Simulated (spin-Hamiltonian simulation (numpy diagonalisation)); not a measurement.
# Powder EPR of a phosphorus-centred radical at 9.3 GHz

The curve is the simulated first-derivative EPR signal of a phosphorus-centred radical in a powder at 9.3 GHz. The parameters are chosen ones, not those of a real sample.

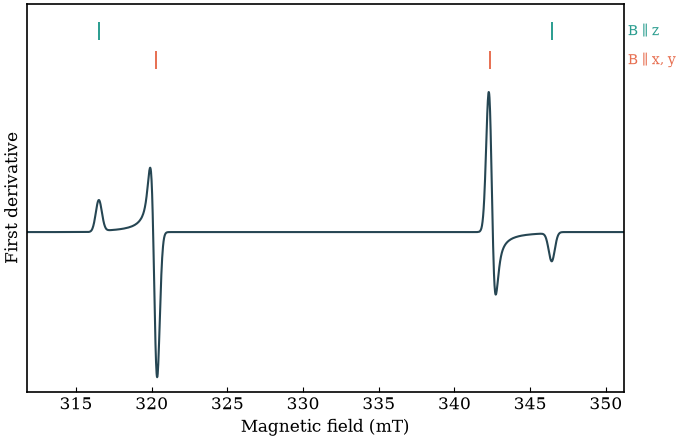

| parameter | value |
| --- | --- |
| electron spin S | 1/2 |
| g along x, y, z | 2.0024, 2.0024, 2.0024 |
| A(³¹P) along x, y, z (MHz) | 619, 619, 838 |
| isotopes | natural |
| microwave frequency (GHz) | 9.3 |
| line width, peak to peak (mT) | 0.4 |

The marks above the curve show where single crystallites absorb with the field along the named axis, the nucleus included. The ³¹P nucleus (spin 1/2) splits the signal into two. The widest comb belongs to crystallites whose z axis lies along the field: 316.5 to 346.4 mT in steps of 29.93 mT. With g = 2.002, g μ_B ΔB/h is 839 MHz, near the |A| of 838 MHz that was put in; the two agree exactly only for couplings that are small beside the microwave quantum.
